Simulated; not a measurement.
# Dielectric response of CuCl (110) films, part 2 of 6

Aim: the electronic and static ε of zincblende CuCl (110) from films of several thicknesses in a field.

Plane-wave DFT, PBEsol, built-in PAW.

So far. Step 2 (Relaxation, 10 atoms, units 5): The gap is 1.10 eV, with the valence edge 5.23 eV and the conduction edge 4.13 eV under the upper vacuum level.

## Step 3: Single point on the relaxed film, 10 atoms, units 5

The film was relaxed beforehand; a single point on the relaxed positions gives its levels and potential.

Input file input.yaml:

```yaml
crystal:
  lattice:
    - [3.82544769, 0.0, 0.0]
    - [0.0, 5.41, 0.0]
    - [0.0, 0.0, 25.6508953724]
  atoms:
    - { symbol: Cu, position: [0.5, 0.6031914397, 0.3916488561] }
    - { symbol: Cl, position: [0.0, 0.7179729872, 0.3530766002] }
    - { symbol: Cu, position: [0.0, -0.0395934762, 0.4231221285] }
    - { symbol: Cl, position: [0.5, 0.2225811166, 0.4301206048] }
    - { symbol: Cu, position: [0.5, 0.5044971079, 0.5000000998] }
    - { symbol: Cl, position: [0.0, 0.7372005014, 0.4999999459] }
    - { symbol: Cu, position: [0.0, -0.0395942655, 0.576877816] }
    - { symbol: Cl, position: [0.5, 0.2225806836, 0.5698794218] }
    - { symbol: Cu, position: [0.5, 0.6031912485, 0.60835111] }
    - { symbol: Cl, position: [0.0, 0.7179726567, 0.6469234167] }
kpoints:
  mp_grid: { grid: [8, 6, 1] }
hamiltonian:
  xc: pbesol
scf:
  occupations: { method: fixed }
  convergence: { dr2_threshold: 1.0e-09 }
efield:
  axis: 3
  dipole_correction: true
  ramp_position: 0.97
  ramp_width: 0.06
output:
  eigenvalues: true
  write_potential: true
  write_density: true
  volumetric_format: npy
```

Command:

```bash
$ dft run input.yaml --threads 4 --pin off --max-ram 12288MiB --backend cpu --events-out ev --progress --plain --runs-dir out
```

Numbers of over 12 decimals in the logs are rounded to 6 here.

The log of the run:

```text
[...]
Crystal: 10 atoms, lattice volume = 530.863 Å³
Basis set: ecut = 420 eV, 10379 PW (Γ)
Bands: 78, of which v1, the nominal top of the filled ones, is band 65 counted from 1 (64 counted from 0)
Symmetry: 2 space group operations
k-points: 20 of 48 (time reversal used)
[...]
SCF iter   1: F=—  HF=-38251.480336 eV  |F-HF|=—  |Δ(HF+E_count)|=         —  Δρ=7.13e-3  dr2=1.63e-1  ethr=1.77e-3  p=-0.000 e·Å  D=-1.11e-7 V/Å  ΔV_dip=0.00 eV  dr2_dipole=1.51e-9  V_vac-E_F(+/−)=5.15/5.15 eV  ⟨swp⟩=5.7  Hψ=5607  notcnv=0  defer=215
[...]
SCF iter   2: F=—  HF=-38251.479720 eV  |F-HF|=—  |Δ(HF+E_count)|=   6.15e-4  Δρ=5.64e-3  dr2=1.10e-1  ethr=1.25e-4  p=-0.000 e·Å  D=-4.85e-6 V/Å  ΔV_dip=0.00 eV  dr2_dipole=1.20e-9  V_vac-E_F(+/−)=5.39/5.39 eV  ⟨swp⟩=2.2  Hψ=3150  notcnv=0  defer=219
density mixer auto → msr1: gapped (density of states about μ 0.17 of a free-electron gas's, 96 screened modes)
SCF iter   3: F=—  HF=-38251.448268 eV  |F-HF|=—  |Δ(HF+E_count)|=   3.15e-2  Δρ=1.63e-3  dr2=1.10e-2  ethr=8.47e-5  p=-0.000 e·Å  D=-2.42e-6 V/Å  ΔV_dip=0.00 eV  dr2_dipole=5.70e-10  V_vac-E_F(+/−)=5.24/5.24 eV  ⟨swp⟩=2.9  Hψ=2707  notcnv=0  defer=219
[...]
SCF iter  13: F=-38251.446263 eV  HF=-38251.446263 eV  |F-HF|=1.53e-10  |Δ(HF+E_count)|=  3.64e-10  Δρ=2.88e-7  dr2=4.24e-10  ethr=1.00e-12  p=-0.000 e·Å  D=-3.44e-8 V/Å  ΔV_dip=0.00 eV  dr2_dipole=2.62e-15  V_vac-E_F(+/−)=5.23/5.23 eV  ⟨swp⟩=18.4  Hψ=7803  notcnv=0
SCF 1 converged in 13 iterations: F = -38251.446263 eV  dr2 = 4.24e-10
[...]
SCF converged after 13 iterations
Free energy (F): -38251.446263 eV
[...]
Internal energy: -38251.446263 eV  (E = F + TS)
E sigma→0 (E₀):  -38251.446263 eV
Fermi energy:    -0.678604 eV
Dipole field:    D = 0.000000 V/Å  (p = 0.000000 e·Å, saw-weighted, corrected)
Work function:   Φ+ = 5.2312 eV   Φ− = 5.2312 eV
[...]
--- Band table (eV; the first three rows and the last of 20) ---
  k-point 0: bands = [... 61 lower, -0.9184, -0.8384, -0.7191, -0.6786, 0.4216, 1.6109, 2.6860, 3.1447, ... 9 higher]
  k-point 1: bands = [... 61 lower, -0.9586, -0.9009, -0.7716, -0.7499, 0.6548, 1.7011, 2.7220, 3.0451, ... 9 higher]
  k-point 2: bands = [... 61 lower, -1.0599, -1.0593, -0.9274, -0.9195, 1.2425, 1.9762, 2.6223, 2.9804, ... 9 higher]
  k-point 19: bands = [... 61 lower, -1.3775, -1.2766, -1.2475, -1.2394, 2.8764, 2.8799, 2.9523, 3.4729, ... 9 higher]
```

Run time: 32 s. Hardware: 4 threads of Arm Neoverse V2, shared host; peak memory 1.6 GiB.

The column dr2 measures how far the density is from self-consistency, as an energy; F and HF (Harris–Foulkes) agree once it is small.

This step gave:

```
dipole along the normal : 2.31e-8 e·Å
```

Running mean over 1.913 Å of the planar mean; the ramp of the sawtooth is left out. Table of electron's electrostatic potential energy less the highest filled level by z:

```tsv
z (Å)	electron's electrostatic potential energy less the highest filled level (eV)
3	5.23
4	5.23
5	5.23
6	5.23
7	5.15
8	3.47
9	-0.517
10	-4.82
11	-5.06
12	-3.52
13	-3.32
14	-3.74
15	-5.74
16	-3.45
17	0.951
18	4.47
19	5.20
20	5.23
21	5.23
22	5.23
```

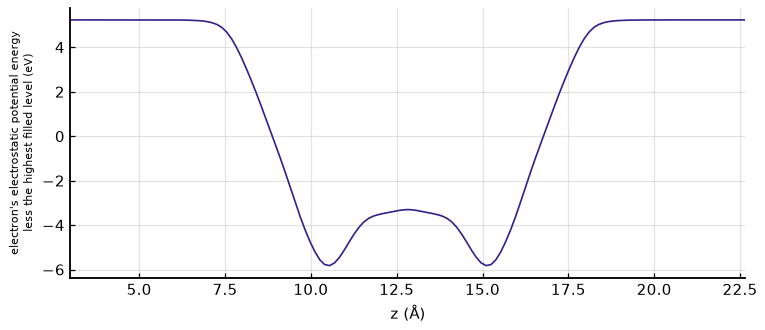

Electron's electrostatic potential energy less the highest filled level against z.

The gap is 1.10 eV, with the valence edge 5.23 eV and the conduction edge 4.13 eV under the upper vacuum level.

## Step 4: Single point, 10 atoms, units 5, field 0.05 V/Å

A sawtooth potential applies the field, turning back in the middle of the vacuum. With the dipole correction the typed value is the field outside the slab. The induced dipole is small, so the SCF threshold is tight.

input.yaml: that of step 3 with these lines changed.

```diff
@@ -22,3 +22,3 @@
   occupations: { method: fixed }
-  convergence: { dr2_threshold: 1.0e-09 }
+  convergence: { dr2_threshold: 1.0e-10 }
 efield:
@@ -28,4 +28,4 @@
   ramp_width: 0.06
+  amplitude: 0.05
 output:
-  eigenvalues: true
   write_potential: true
```

The log of the run:

```text
[...]
Crystal: 10 atoms, lattice volume = 530.863 Å³
Basis set: ecut = 420 eV, 10379 PW (Γ)
Bands: 78, of which v1, the nominal top of the filled ones, is band 65 counted from 1 (64 counted from 0)
Symmetry: 2 space group operations
k-points: 20 of 48 (time reversal used)
[...]
SCF iter   1: F=—  HF=-38253.565111 eV  |F-HF|=—  |Δ(HF+E_count)|=         —  Δρ=5.34e-2  dr2=1.18e1  ethr=3.10e-3  p=0.050 e·Å  D=1.70e-2 V/Å  ΔV_dip=-0.44 eV  dr2_dipole=1.70e-4  V_vac-E_F(+/−)=4.67/3.93 eV  ⟨swp⟩=5.5  Hψ=5481  notcnv=0  defer=202
[...]
SCF iter  18: F=-38251.447325 eV  HF=-38251.447325 eV  |F-HF|=1.09e-10  |Δ(HF+E_count)|=  1.46e-11  Δρ=7.49e-8  dr2=2.21e-11  ethr=1.00e-12  p=0.042 e·Å  D=1.45e-2 V/Å  ΔV_dip=-0.37 eV  dr2_dipole=1.33e-16  V_vac-E_F(+/−)=5.60/4.80 eV  ⟨swp⟩=1.8  Hψ=3896  notcnv=0
SCF 1 converged in 18 iterations: F = -38251.447325 eV  dr2 = 2.21e-11
[...]
SCF converged after 18 iterations
[...]
Free energy (F): -38251.447325 eV
[...]
Internal energy: -38251.447325 eV  (E = F + TS)
E sigma→0 (E₀):  -38251.447325 eV
Fermi energy:    -0.669402 eV
Dipole field:    D = 0.014483 V/Å  (p = 0.042490 e·Å, saw-weighted, corrected)
Work function:   not extracted (applied field tilts the vacuum); planar V_es + V_field profile in the machine report
[...]
--- Band table (eV; the first three rows and the last of 20) ---
  k-point 0: bands = [... 61 lower, -0.9198, -0.8365, -0.7284, -0.6694, 0.4212, 1.6107, 2.6854, 3.1419, ... 9 higher]
  k-point 1: bands = [... 61 lower, -0.9605, -0.8983, -0.7849, -0.7366, 0.6543, 1.7009, 2.7214, 3.0434, ... 9 higher]
  k-point 2: bands = [... 61 lower, -1.0719, -1.0448, -0.9459, -0.9010, 1.2419, 1.9760, 2.6215, 2.9709, ... 9 higher]
  k-point 19: bands = [... 61 lower, -1.3795, -1.2745, -1.2568, -1.2290, 2.8760, 2.8796, 2.9516, 3.4733, ... 9 higher]
```

It took 37 s on 4 threads; peak memory 1.6 GiB; 2.4 min of CPU time.

This step gave:

```yaml
gap_on_the_k_mesh: 1.091 eV
dipole_along_the_normal: 0.04249 e·Å
```

The dipole is 0.0425 e·Å, and the gap on the mesh 1.091 eV.

## Step 5: Atoms held, 10 atoms, units 5, field -0.05 V/Å

input.yaml: that of step 4 with these lines changed.

```diff
@@ -28,3 +28,3 @@
   ramp_width: 0.06
-  amplitude: 0.05
+  amplitude: -0.05
 output:
```

The log of the run:

```text
[...]
Crystal: 10 atoms, lattice volume = 530.863 Å³
Basis set: ecut = 420 eV, 10379 PW (Γ)
Bands: 78, of which v1, the nominal top of the filled ones, is band 65 counted from 1 (64 counted from 0)
Symmetry: 2 space group operations
k-points: 20 of 48 (time reversal used)
[...]
k-point 0: bands = [... 61 lower, -0.9198, -0.8365, -0.7284, -0.6694, 0.4212, 1.6107, 2.6854, 3.1419, ... 9 higher]
  k-point 1: bands = [... 61 lower, -0.9605, -0.8983, -0.7850, -0.7366, 0.6543, 1.7009, 2.7214, 3.0434, ... 9 higher]
  k-point 2: bands = [... 61 lower, -1.0719, -1.0448, -0.9459, -0.9010, 1.2419, 1.9760, 2.6215, 2.9709, ... 9 higher]
  k-point 19: bands = [... 61 lower, -1.3795, -1.2745, -1.2568, -1.2290, 2.8760, 2.8796, 2.9516, 3.4733, ... 9 higher]
[key lines of the parts left out:]
SCF converged after 18 iterations
Free energy (F): -38251.447325 eV
Fermi energy:    -0.669401 eV
Dipole field:    D = -0.014483 V/Å  (p = -0.042490 e·Å, saw-weighted, corrected)
```

Elapsed: 37 s, on 4 threads; peak memory 1.6 GiB; 2.4 min of CPU time.

The dipole is -0.0425 e·Å, and the gap on the mesh 1.091 eV.

## Step 6: Response with the atoms held, 10 atoms, units 5

This step: plane-wave DFT, PBEsol, built-in PAW; response to a field along the normal, atoms held.

The two fields give this film's response with the atoms held: the electronic part.

This step gave:

| Item | Value |
| --- | --- |
| equivalent conductor thickness p/(ε₀AE) | 7.430 Å |
| distance between the outer atoms | 7.537 Å |
| thickness | 9.564 Å |

Local field over the applied field, running mean. From the potentials at -0.05 and 0.05 V/Å; running mean over 1.913 Å, taken twice. Local field over applied field against z:

```tsv
z (Å)	local field over applied field
6	0.988
8	0.691
10	0.219
12	0.172
14	0.172
16	0.265
18	0.784
20	0.994
```

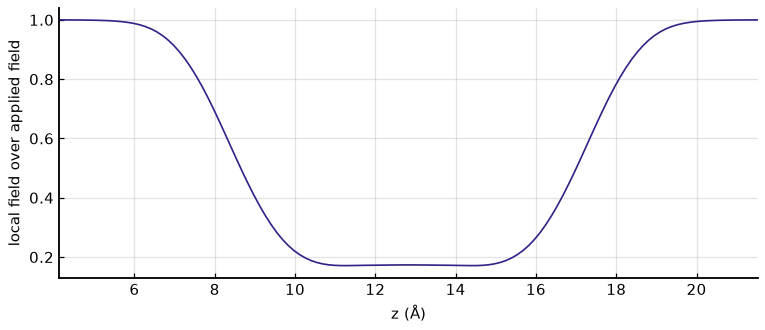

Local field over applied field against z.

Electrons, planar mean, per unit field. Table of induced electron density by z:

```tsv
z (Å)	induced electron density (e/Å³ per V/Å)
5	3.2e-6
6	3.8e-5
7	3.9e-4
8	0.00243
9	0.00122
10	5.0e-4
11	-5.1e-4
12	3.6e-4
13	6.1e-5
14	-2.2e-5
15	2.3e-4
16	-8.1e-4
17	-0.00205
18	-0.00150
19	-1.8e-4
20	-1.6e-5
21	-1.4e-6
```

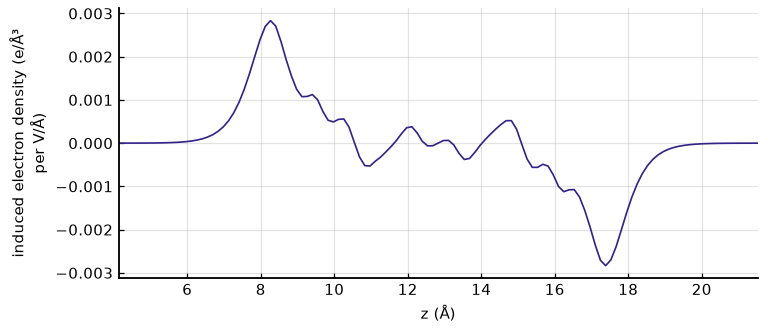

Induced electron density, plotted against z.

By hand: between -0.05 and 0.05 V/Å the dipole changes by 0.08498 e·Å, a slope of 0.8498 e·Å²/V. A perfect conductor of thickness t has p = ε₀AEt, so t = 180.95 × 0.8498 / 20.696 = 7.43 Å (e/ε₀ = 180.95 V·Å, A in Å²).

The induced dipole is that of a conductor 7.43 Å thick.

[end of part 2 of 6]

[Logs are printed without paths, hosts, clocks, repeated set-up lines and the standing remarks that a program may print on its own settings, such as how far it seeks lower states.]

[Hosts, paths, dates, database ids (printed as entryN), source tags and the programs' standing remarks are cut or masked in the printed files.]

[Maps of the electrostatic potential energy from the program leave out the sawtooth potential of an applied field or a dipole correction, so their vacuum need not be flat; planar profiles and work functions include it.]
